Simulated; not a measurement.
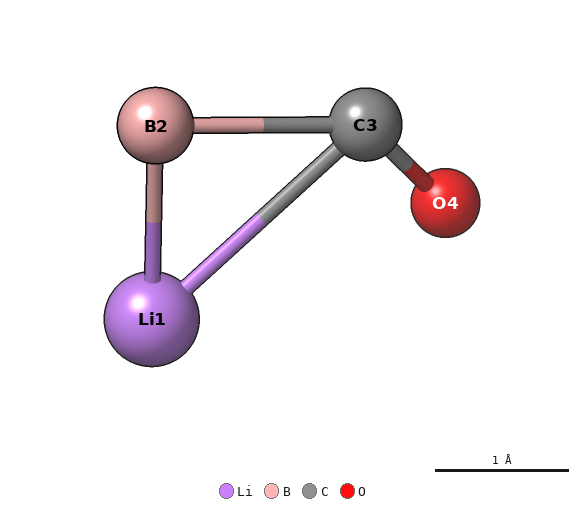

The picture comes from a calculation with the program.

Orthographic view with a scale bar. Geometry: atoms displaced at random (about 0.13 Å) from a stationary point of GFN2-xTB.

Reconstruct the coordinates (Å) as seen: x to the right, y up, z towards the viewer, origin at the mean of the atomic positions.

```xyz
4
CBLiO
Li  -0.97  -0.95  -0.25
B   -0.94   0.51   0.68
C    0.65   0.52   0.15
O    1.25  -0.08  -0.58
```

Timing: the CCSD(T)/def2-TZVPP run behind this (4 atoms in its input) took 39 s (wall time) on 4 threads (processor not recorded). The program was a development build.
